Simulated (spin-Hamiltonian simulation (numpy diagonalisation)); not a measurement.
# Two EPR spectra of a nitrogen-centred radical

Both are simulated powder spectra of a nitrogen-centred radical at 9.5 GHz, from spin Hamiltonians that differ in one respect. g along x went from 2.0064 to 2.0164.

For spectrum 1: spin S = 1/2; g = 2.0064, 2.0044 and 2.0022 along x, y and z; A(¹⁴N) = 13.6, 15.7 and 89.2 MHz along x, y and z.

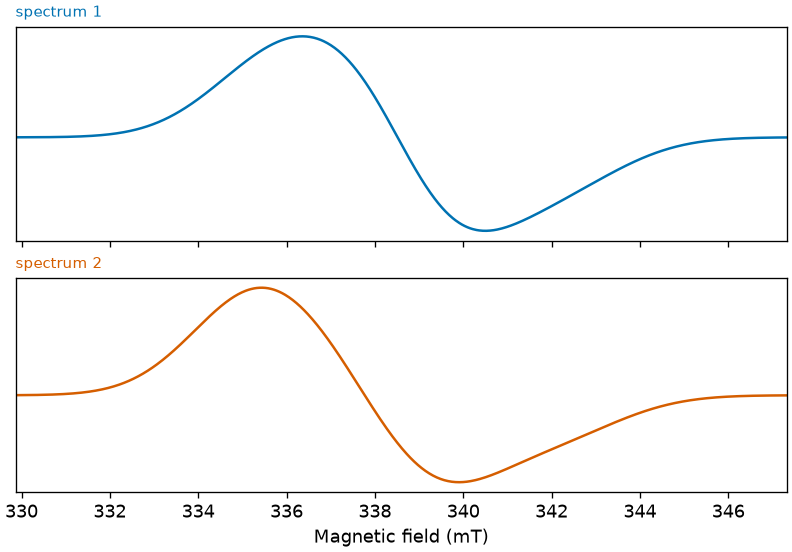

For crystallites with that axis along the field, this moves the resonance from 338.3 to 336.6 mT (hyperfine splitting left out). Signals of the other axes stay where they were.
